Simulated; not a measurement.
## Geometry relaxation of LiSc2

LiSc2 (P-3m1, 3 atoms in the cell), computed with DFT PBE, scalar-relativistic, plane waves, PAW, no spin polarisation.

The structure was made by a generator, so it may or may not be a known phase. Figures and captions count atoms from 1; the log counts them from 0 in places.

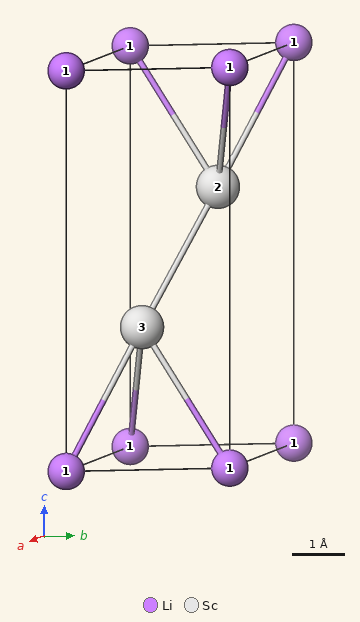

**Figure 1.** The input geometry (ball-and-stick view of the cell of the calculation, seen slightly off an axis; atoms are numbered from 1 in the order of the input). An atom can appear more than once, as a periodic image.

**The input**
```yaml
crystal:
  lattice:
    - [3.2014345724, 0.0, 0.0]
    - [-1.6007172862, 2.7725236682, 0.0]
    - [0.0, 0.0, 7.8868206]
  atoms:
    - { symbol: Li, position: [0.0, 0.0, 0.0] }
    - { symbol: Sc, position: [0.3333333333, 0.6666666667, 0.6633770612] }
    - { symbol: Sc, position: [0.6666666667, 0.3333333333, 0.3366229388] }
basis:
  ecutwfc: 420
kpoints:
  mp_grid: { grid: [18, 18, 6] }
hamiltonian:
  xc: pbe
scf:
  occupations: { method: gaussian, width: 0.1 }
output:
  forces: true
  stress: true
  eigenvalues: true
  write_density: true
  write_potential: true
  elf: true
  volumetric_format: npy
relax:
  adjacent_minimum: "off"
  f_tol: 0.01
  max_steps: 80
  cell: { stress_tol: 0.05 }
```

Run as:
```bash
dft run input.yaml --threads 1 --pin off --max-ram 2560MiB --backend cpu --events-out ev --progress --plain --runs-dir out
```

**The program's output**
```
Engine: dft, x86_64-unknown-linux-gnu
Pseudopotentials: kind: paw
Pseudopotential: Li, paw, valence charge 3, recommended cutoff 420 eV (normal), Li.paw
Pseudopotential: Sc, paw, valence charge 11, recommended cutoff 420 eV (normal), Sc.paw
Functional definition: PBE
  parameter kappa = 0.804
  parameter beta = 0.06672455060314922
  exchange = pbe_x(kappa = kappa, mu = beta*pi^2/3)
  correlation = pbe_c(beta = beta)
Crystal: 3 atoms, lattice volume = 70.004 Å³
Basis set: ecut = 420 eV, 1371 PW (Γ), exchange–correlation on 48×48×108 points (8 copies of the dense FFT grid, shifted against one another)
Bands: 17, of which v1, the nominal top of the filled ones, is band 13 counted from 1 (12 counted from 0)
Symmetry: 12 space group operations
Space group: P-3m1 (ITA 164), of the structure as read, at distance tolerance 4.1e-5 Å
k-points: 202 of 1944
Non-local potential: Li, projectors of the file, l = 0: 3, l = 1: 2, l = 2: 1
Non-local potential: Sc, projectors of the file, l = 0: 3, l = 1: 2, l = 2: 3, l = 3: 1
PAW form: soft (Blöchl's): semilocal exchange-correlation on the pseudo side does not see the compensation charge
PAW one-centre angular grid: Li, 110 points (default); XC on 64 Gauss nodes
PAW one-centre angular grid: Sc, 590 points (default); XC on 64 Gauss nodes
Initial density: superposition of atomic densities (neutral atoms: chi_scale 0, normalization atom), corrected by the library's trained network
Initial wavefunctions: pseudopotential atomic-orbital guess
Functional: x = pbe(κ = 0.804, μ = 0.2195149727645171), c = pbe(β = 0.06672455060314922)
SCF iter   1: F=—  HF=-4475.909482 eV  |F-HF|=—  |Δ(HF+E_count)|=         —  Δρ=4.05e-3  dr2=4.61e-2  ethr=1.77e-3  ⟨swp⟩=3.3  Hψ=13712  notcnv=0
preconditioner: auto → Kerker (q_TF=auto, 2.298 Å⁻¹)  [metal: Δε(μ)=0.003 eV  Ē_g=2.405 eV  σ=0.100 eV  W_gap=0.02  n_scr=10 (ndim 8)  ℏωp=11.7 eV  f_vac=0.000  D(μ)=4.84/eV (n_scr^D=50)]
SCF iter   2: F=—  HF=-4475.905156 eV  |F-HF|=—  |Δ(HF+E_count)|=   4.33e-3  Δρ=2.14e-3  dr2=1.24e-2  ethr=1.84e-4  ⟨swp⟩=1.0  Hψ=5050  notcnv=0
SCF iter   3: F=—  HF=-4475.903800 eV  |F-HF|=—  |Δ(HF+E_count)|=   1.36e-3  Δρ=4.85e-4  dr2=2.30e-4  ethr=4.97e-5  ⟨swp⟩=1.5  Hψ=3550  notcnv=0
SCF iter   4: F=—  HF=-4475.903776 eV  |F-HF|=—  |Δ(HF+E_count)|=   2.43e-5  Δρ=1.33e-4  dr2=1.48e-5  ethr=9.20e-7  ⟨swp⟩=1.5  Hψ=3688  notcnv=0
SCF iter   5: F=—  HF=-4475.903757 eV  |F-HF|=—  |Δ(HF+E_count)|=   1.87e-5  Δρ=2.44e-5  dr2=6.52e-7  ethr=5.94e-8  ⟨swp⟩=2.8  Hψ=5569  notcnv=0
SCF iter   6: F=-4475.903757 eV  HF=-4475.903757 eV  |F-HF|=1.28e-9  |Δ(HF+E_count)|=   5.31e-8  Δρ=8.12e-6  dr2=5.85e-8  ethr=4.00e-10  ⟨swp⟩=7.9  Hψ=19832  notcnv=0
SCF 1 converged in 6 iterations: F = -4475.903757 eV  dr2 = 5.85e-8
  greatest PAW one-centre occupation: 1.000 electrons in one spin orbital (limit 2), on the Li atom at site 0 (counted from 0), in its partial waves of l = 0
relax step   1: F+E_penalty+E_count = -4475.90375704 eV  Δ(F+E_penalty+E_count) = +0.000e0 eV  max|allowed force component| = 1.788e-2 eV/Å  Δτ_max = 0.0000 Å  P = +0.431 GPa  Ω = 70.004 Å³  (6 SCF iters, dr2 threshold 1.00e-7 eV, accepted)
Crystal: 3 atoms, lattice volume = 71.083 Å³
Basis set: ecut = 420 eV, 1395 PW (Γ), exchange–correlation on 48×48×108 points (8 copies of the dense FFT grid, shifted against one another)
Initial density: handed on by an earlier stage of this run
Initial wavefunctions: those handed on with the density
iter 1 solved again at ethr=2.24e-5 eV; its pass at ethr=3.10e-3 eV (dr2=5.60e-3 eV) is discarded
SCF iter   1: F=—  HF=-4475.905838 eV  |F-HF|=—  |Δ(HF+E_count)|=         —  Δρ=1.10e-3  dr2=5.42e-3  ethr=2.24e-5  ⟨swp⟩=1.1  Hψ=20549  notcnv=0
preconditioner: auto → Kerker (q_TF=auto, 2.292 Å⁻¹)  [metal: Δε(μ)=0.002 eV  Ē_g=2.399 eV  σ=0.100 eV  W_gap=0.01  n_scr=10 (ndim 8)  ℏωp=11.7 eV  f_vac=0.000  D(μ)=5.15/eV (n_scr^D=50)]
SCF iter   2: F=—  HF=-4475.905419 eV  |F-HF|=—  |Δ(HF+E_count)|=   4.19e-4  Δρ=4.79e-4  dr2=1.23e-3  ethr=2.17e-5  ⟨swp⟩=1.0  Hψ=3434  notcnv=0
SCF iter   3: F=—  HF=-4475.905311 eV  |F-HF|=—  |Δ(HF+E_count)|=   1.09e-4  Δρ=9.18e-5  dr2=9.18e-6  ethr=4.91e-6  ⟨swp⟩=1.3  Hψ=3492  notcnv=0
SCF iter   4: F=—  HF=-4475.905312 eV  |F-HF|=—  |Δ(HF+E_count)|=   1.12e-6  Δρ=2.97e-5  dr2=9.23e-7  ethr=3.67e-8  ⟨swp⟩=2.0  Hψ=4043  notcnv=0
iter 5 did not close the SCF: its close was put off for the readings that it lacked (scf_convergence_deferred on its scf_iter line)
SCF iter   5: F=-4475.905312 eV  HF=-4475.905312 eV  |F-HF|=3.83e-8  |Δ(HF+E_count)|=   8.35e-9  Δρ=7.10e-6  dr2=7.70e-8  ethr=3.69e-9  ⟨swp⟩=1.2  Hψ=3616  notcnv=0
SCF iter   6: F=-4475.905312 eV  HF=-4475.905312 eV  |F-HF|=2.24e-9  |Δ(HF+E_count)|=   7.36e-9  Δρ=2.03e-6  dr2=4.35e-9  ethr=3.08e-10  ⟨swp⟩=4.4  Hψ=17830  notcnv=0
SCF 2 converged in 6 iterations: F = -4475.905312 eV  dr2 = 4.35e-9
relax step   2: F+E_penalty+E_count = -4475.90531177 eV  Δ(F+E_penalty+E_count) = -1.555e-3 eV  max|allowed force component| = 2.564e-3 eV/Å  Δτ_max = 0.0119 Å  P = -0.012 GPa  Ω = 71.083 Å³  energy of the carried Pulay correction = -1.170e-4 eV  (6 SCF iters, dr2 threshold 3.00e-7 eV, accepted)
Crystal: 3 atoms, lattice volume = 71.095 Å³
Basis set: ecut = 420 eV, 1407 PW (Γ), exchange–correlation on 48×48×108 points (8 copies of the dense FFT grid, shifted against one another)
iter 1 solved again at ethr=8.68e-8 eV; its pass at ethr=3.10e-3 eV (dr2=2.17e-5 eV) is discarded
SCF iter   1: F=—  HF=-4475.905376 eV  |F-HF|=—  |Δ(HF+E_count)|=         —  Δρ=9.13e-5  dr2=2.16e-5  ethr=8.68e-8  ⟨swp⟩=2.0  Hψ=20761  notcnv=0
preconditioner: auto → Kerker (q_TF=auto, 2.292 Å⁻¹)  [metal: Δε(μ)=0.014 eV  Ē_g=2.401 eV  σ=0.100 eV  W_gap=0.08  n_scr=10 (ndim 8)  ℏωp=11.7 eV  f_vac=0.000  D(μ)=5.27/eV (n_scr^D=50)]
SCF iter   2: F=—  HF=-4475.905376 eV  |F-HF|=—  |Δ(HF+E_count)|=   2.30e-7  Δρ=4.99e-5  dr2=5.84e-6  ethr=8.63e-8  ⟨swp⟩=1.0  Hψ=3435  notcnv=0
SCF iter   3: F=—  HF=-4475.905375 eV  |F-HF|=—  |Δ(HF+E_count)|=   9.76e-7  Δρ=1.01e-5  dr2=1.27e-7  ethr=2.34e-8  ⟨swp⟩=1.2  Hψ=3481  notcnv=0
iter 4 did not close the SCF: its close was put off for the readings that it lacked (scf_convergence_deferred on its scf_iter line)
SCF iter   4: F=-4475.905375 eV  HF=-4475.905375 eV  |F-HF|=6.49e-9  |Δ(HF+E_count)|=   1.92e-9  Δρ=4.04e-6  dr2=1.88e-8  ethr=5.10e-10  ⟨swp⟩=2.1  Hψ=4369  notcnv=0
iter 5 did not close the SCF: its close was put off for the readings that it lacked (scf_convergence_deferred on its scf_iter line)
SCF iter   5: F=-4475.905375 eV  HF=-4475.905375 eV  |F-HF|=8.39e-10  |Δ(HF+E_count)|=   2.17e-9  Δρ=8.09e-7  dr2=1.25e-9  ethr=7.53e-11  ⟨swp⟩=2.4  Hψ=5219  notcnv=0
SCF iter   6: F=-4475.905375 eV  HF=-4475.905375 eV  |F-HF|=1.46e-11  |Δ(HF+E_count)|=  8.00e-11  Δρ=2.00e-7  dr2=4.06e-11  ethr=5.02e-12  ⟨swp⟩=3.8  Hψ=13951  notcnv=0
SCF 3 converged in 6 iterations: F = -4475.905375 eV  dr2 = 4.06e-11
relax step   3: F+E_penalty+E_count = -4475.90537478 eV  Δ(F+E_penalty+E_count) = -6.301e-5 eV  max|allowed force component| = 4.603e-4 eV/Å  Δτ_max = 0.0004 Å  P = -0.006 GPa  Ω = 71.095 Å³  energy of the carried Pulay correction = -1.184e-4 eV  (6 SCF iters, dr2 threshold 1.97e-8 eV, accepted)
Initial wavefunctions: pseudopotential atomic-orbital guess (no wavefunctions were taken with the density)
iter 1 solved again at ethr=1.21e-9 eV; its pass at ethr=3.10e-3 eV (dr2=3.01e-7 eV) is discarded
SCF iter   1: F=—  HF=-4475.905491 eV  |F-HF|=—  |Δ(HF+E_count)|=         —  Δρ=3.55e-5  dr2=5.46e-8  ethr=1.21e-9  ⟨swp⟩=3.2  Hψ=25114  notcnv=0
preconditioner: auto → Kerker (q_TF=auto, 2.292 Å⁻¹)  [metal: Δε(μ)=0.014 eV  Ē_g=2.401 eV  σ=0.100 eV  W_gap=0.08  n_scr=10 (ndim 8)  ℏωp=11.7 eV  f_vac=0.000  D(μ)=5.26/eV (n_scr^D=50)]
SCF iter   2: F=—  HF=-4475.905494 eV  |F-HF|=—  |Δ(HF+E_count)|=   3.18e-6  Δρ=1.82e-5  dr2=1.34e-8  ethr=2.18e-10  ⟨swp⟩=2.0  Hψ=5691  notcnv=0
SCF iter   3: F=—  HF=-4475.905495 eV  |F-HF|=—  |Δ(HF+E_count)|=   8.51e-7  Δρ=1.30e-6  dr2=8.69e-10  ethr=5.38e-11  ⟨swp⟩=2.1  Hψ=5573  notcnv=0
SCF iter   4: F=—  HF=-4475.905495 eV  |F-HF|=—  |Δ(HF+E_count)|=   2.22e-9  Δρ=2.60e-7  dr2=1.03e-10  ethr=3.48e-12  ⟨swp⟩=1.1  Hψ=3461  notcnv=0
iter 5 did not close the SCF: its close was put off for the readings that it lacked (scf_convergence_deferred on its scf_iter line)
SCF iter   5: F=-4475.905495 eV  HF=-4475.905495 eV  |F-HF|=0.00e0  |Δ(HF+E_count)|=  1.91e-11  Δρ=7.07e-8  dr2=6.26e-12  ethr=1.00e-12  ⟨swp⟩=1.0  Hψ=3434  notcnv=0
SCF iter   6: F=-4475.905495 eV  HF=-4475.905495 eV  |F-HF|=9.09e-13  |Δ(HF+E_count)|=  5.46e-12  Δρ=1.66e-8  dr2=3.01e-13  ethr=1.00e-12  ⟨swp⟩=3.0  Hψ=12798  notcnv=0
SCF 4 converged in 6 iterations: F = -4475.905495 eV  dr2 = 3.01e-13
relax step   4: F+E_penalty+E_count = -4475.90549484 eV  Δ(F+E_penalty+E_count) = -1.201e-4 eV  max|allowed force component| = 4.413e-4 eV/Å  Δτ_max = 0.0000 Å  P = -0.006 GPa  Ω = 71.095 Å³  stress off target by 3.74e-2 GPa  SCF on the basis re-selected at this cell (its energy is not comparable with the rows above)  (6 SCF iters)
```

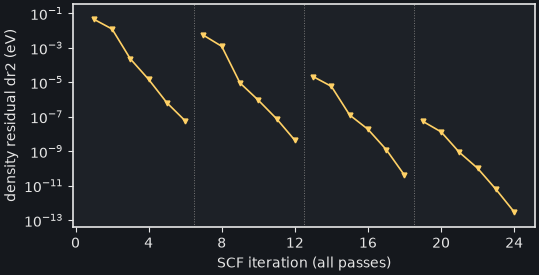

**Figure 2.** Convergence of the self-consistent field: density residual dr2 against the SCF iteration. The dotted lines part the SCF passes of the relaxation: geometry steps, rejected trials and re-solves on a re-selected basis. The passes take 6, 6, 6 and 6 iterations.

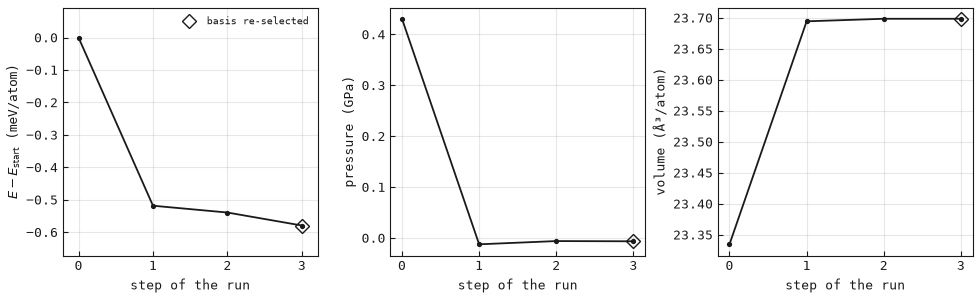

**Figure 3.** Progress of the relaxation, step by step (the first geometry is step 0 here and step 1 in the log).

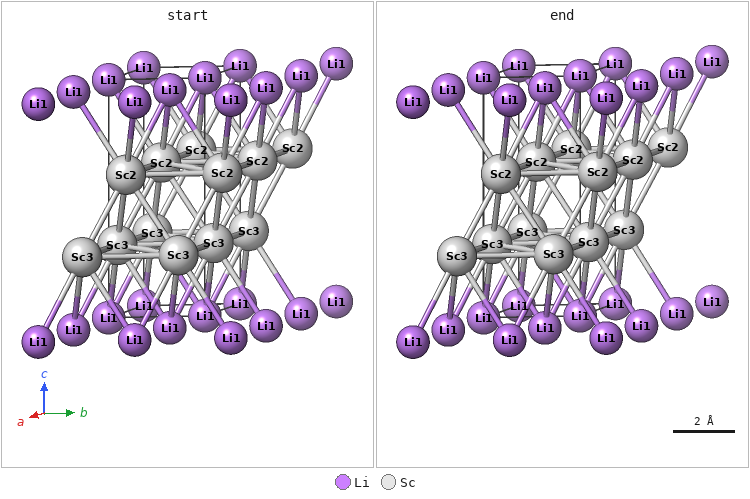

**Figure 4.** Before (left) and after (right) the relaxation, at one scale (ball-and-stick view of the cell of the calculation, repeated 3 × 2 × 1, seen slightly off an axis). Over 2 geometry steps the energy falls by 0.5 meV per atom. Largest force component: 0.018 eV/Å at the start, 0.00044 eV/Å at the end. Pressure: 0.43 GPa at the start and −0.01 GPa at the end. The largest moves relative to the cell, 0.012 Å, are those of Sc2 and Sc3. Li stays in place. The drawn cell changes as follows: a = b 3.201 → 3.212 Å (+0.3 %), c 7.887 → 7.956 Å (+0.9 %); the volume changes by +1.6 %. Distances before and after: Li1–Sc2 3.235 → 3.268 Å, Sc2–Sc2 3.201 → 3.212 Å. The space group stays P-3m1 (No. 164). A last SCF at the same geometry on a re-selected plane-wave basis shifts the energy by next to nothing (0.0 meV per atom). (Atoms are counted from 1 in the order of the input.)

```
basis re-selected at this cell: Δ(F+E_penalty+E_count) = -1.201e-4 eV, ΔP = -0.000 GPa vs the last step (what re-selecting the basis moved, of the pressure what is left beyond the Pulay correction that the steps carried, after the strain that the cell walked since its last selection, with what the two solves' SCF thresholds leave and, on support functions, any second-order correction that the steps lacked; it is no measure of the basis error at this ecutwfc). This SCF's stress stands 3.74e-2 GPa from its target on what of the cell is left free (relax.cell.stress_tol is 5.00e-2 GPa) and its largest allowed force component is 4.41e-4 eV/Å (relax.f_tol is 1.00e-2 eV/Å): within both
SCF converged after 6 iterations
Free energy (F): -4475.905495 eV
Harris-Foulkes:  -4475.905495 eV  (|F-HF|=9.09e-13)
Internal energy: -4475.879171 eV  (E = F + TS)
E sigma→0 (E₀):  -4475.892333 eV
Entropy (-TS):   -0.026324 eV (-8.775 meV/atom)
Fermi energy:    6.679351 eV
--- Per-component energies (eV) ---
  E_band       = -468.574167
  E_kinetic    = 542.170315
  E_local      = -2364.287200  (includes V_loc(G=0)·N_el)
  E_nonlocal   = 134.463388
  E_hartree    = 867.338441
  E_xc         = -217.930979
  E_vxc        = -270.193579  (∫ρ·V_xc dr)
  E_paw        = -1932.393631  (= ΣΔE_a)
  E_vpaw       = -245.404009  (= ΣTr[D̂ρ^β])
  E_aug_tail   = 0.000039  (compensation charges beyond the density's cutoff)
  E_ewald      = -1505.239544
  E_smearing   = -0.026324  (= −TS)
  E_closure    = -0.000000  (closes the sum)
  Σ components = -4475.905495   (vs F -4475.905495, Δ=0.00e0)
--- Forces (eV/Å), atoms counted from 1 ---
  atom   1  Li     0.00000000     0.00000000     0.00000000
  atom   2  Sc    -0.00000000    -0.00000000     0.00044127
  atom   3  Sc     0.00000000     0.00000000    -0.00044127
  max |Σ_I F_I| component: 9.25e-18 eV/Å
--- Stress (GPa, compression-positive) ---
       -0.028438      -0.000000       0.000000
       -0.000000      -0.028438      -0.000000
       -0.000000      -0.000000       0.037407
  P = ⅓ Tr σ = -0.0065 GPa (-0.065 kbar)
--- Band table (eV; the first three rows and the last of 202) ---
  k-point 0: bands = ["-42.7763", "-42.7347", "-39.4863", "-21.5292", "-21.2770", "-21.2156", "-21.2156", "-21.1809", "-21.1809", "1.8910", "3.7375", "4.8596", "6.8878", "7.8174", "8.2841", "8.2841", "8.4264"]
  k-point 1: bands = ["-42.7763", "-42.7348", "-39.4863", "-21.5292", "-21.2771", "-21.2156", "-21.2156", "-21.1809", "-21.1809", "1.9358", "3.5331", "5.0763", "6.8607", "7.8319", "8.2844", "8.2844", "8.4249"]
  k-point 2: bands = ["-42.7763", "-42.7348", "-39.4863", "-21.5291", "-21.2771", "-21.2155", "-21.2155", "-21.1809", "-21.1809", "2.0460", "3.2028", "5.4260", "6.7927", "7.8648", "8.2851", "8.2851", "8.4218"]
  k-point 201: bands = ["-42.7012", "-42.7012", "-39.4787", "-21.4830", "-21.4830", "-21.4824", "-21.4035", "-21.3045", "-21.3045", "6.1061", "6.5246", "6.5246", "7.0244", "7.0251", "7.0251", "7.1331", "9.1810"]
--- Relaxed structure (3 steps of the walk, 3 accepted, 1 SCFs on fresh bases) ---
  F+E_penalty+E_count = -4475.90549484 eV   max|allowed force component| = 4.413e-4 eV/Å   (the final SCF, on the basis selected at the relaxed cell)
  cell:  # Å, volume = 71.0953 Å³
    - [3.2123087838673823, -1.994725935854061e-34, 1.5957807486832486e-33]
    - [-1.6061543919336911, 2.781941011629049, -1.3235770379410224e-32]
    - [1.9656245032179253e-33, -4.914061258044813e-32, 7.955650323722439]
  atoms:
    - { symbol: Li, position: [2.6971559934073996e-34, 8.49015070078507e-35, 1.4663479442119816e-19] }
    - { symbol: Sc, position: [0.3333333333333332, 0.6666666666666664, 0.6618175269093196] }
    - { symbol: Sc, position: [0.6666666666666665, 0.3333333333333332, 0.33818247309068] }
```

**Trajectory as extended XYZ (Å, eV, eV/Å), 4 frames, from step=1 to step=4**
```
3
Lattice="3.2014 0.0000 0.0000 -1.6007 2.7725 0.0000 0.0000 0.0000 7.8868" Properties=species:S:1:pos:R:3:forces:R:3 step=1 energy=-4475.90376 pressure_GPa=0.43
Li    0.0000    0.0000    0.0000    0.0000   0.0000   0.0000
Sc    0.0000    1.8483    5.2319    0.0000   0.0000  -0.0179
Sc    1.6007    0.9242    2.6549    0.0000   0.0000   0.0179
3
Lattice="3.2143 0.0000 0.0000 -1.6072 2.7837 0.0000 0.0000 0.0000 7.9442" Properties=species:S:1:pos:R:3:forces:R:3 step=2 energy=-4475.90531 pressure_GPa=-0.01
Li    0.0000    0.0000    0.0000    0.0000   0.0000   0.0000
Sc    0.0000    1.8558    5.2581    0.0000   0.0000   0.0026
Sc    1.6072    0.9279    2.6862    0.0000   0.0000  -0.0026
3
Lattice="3.2123 0.0000 0.0000 -1.6062 2.7819 0.0000 0.0000 0.0000 7.9557" Properties=species:S:1:pos:R:3:forces:R:3 step=3 energy=-4475.90538 pressure_GPa=-0.01
Li    0.0000    0.0000    0.0000    0.0000   0.0000   0.0000
Sc    0.0000    1.8546    5.2652    0.0000   0.0000   0.0005
Sc    1.6062    0.9273    2.6905    0.0000   0.0000  -0.0005
3
Lattice="3.2123 0.0000 0.0000 -1.6062 2.7819 0.0000 0.0000 0.0000 7.9557" Properties=species:S:1:pos:R:3:forces:R:3 step=4 energy=-4475.90549 pressure_GPa=-0.01
Li    0.0000    0.0000    0.0000    0.0000   0.0000   0.0000
Sc    0.0000    1.8546    5.2652    0.0000   0.0000   0.0004
Sc    1.6062    0.9273    2.6905    0.0000   0.0000  -0.0004
```

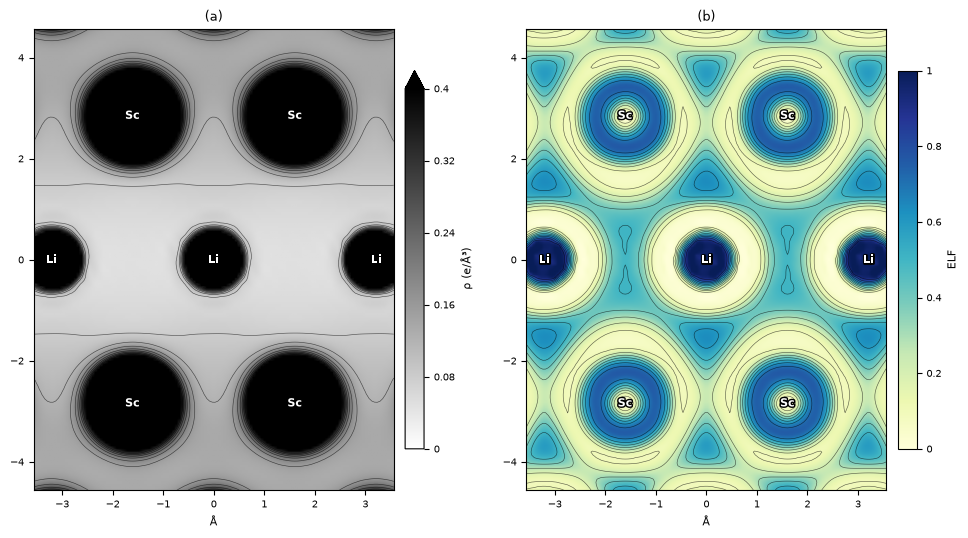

**Figure 5.** (a) valence charge density (pseudo); (b) electron localisation function on the (011̄) plane of the conventional cell. The section cuts through Li and Sc sites. Li–Sc (3.27 Å): ρ at the midpoint is about 0.08 e/Å³, with its minimum of 0.06 e/Å³ about 1.0 Å from Li; the ELF is about 0.30 at the midpoint; no localised pair between them. Away from the nuclei the density in this plane falls to 0.05 e/Å³ at its lowest. The strong features right at Li and Sc lie inside the PAW spheres (semicore, d or f shells) and say nothing about bonding. The fields are those of the smooth PAW valence density.

**Summary**

| quantity | value |
| --- | --- |
| outcome | converged |
| space group (tolerance 0.01 Å) | P-3m1 (164) |
| electrons treated | 25 |
| free energy | −4475.9055 eV |
| Fermi energy | 6.679 eV |
| gap on the k-point mesh | none (metallic) |
| pressure | −0.01 GPa |
| final volume | 71.10 Å³ |
| largest force (length of the vector) at the end | under 0.001 eV/Å |
| final cell | a = 3.212 Å, b = 3.212 Å, c = 7.956 Å, α = 90.00°, β = 90.00°, γ = 120.00° |
| hardware | 1 thread of Intel Xeon @ 2.50GHz (Skylake/Cascade Lake), 189 GiB of memory available, shared host |
| wall time | 2.1 min |
| peak memory | 0.54 GiB |
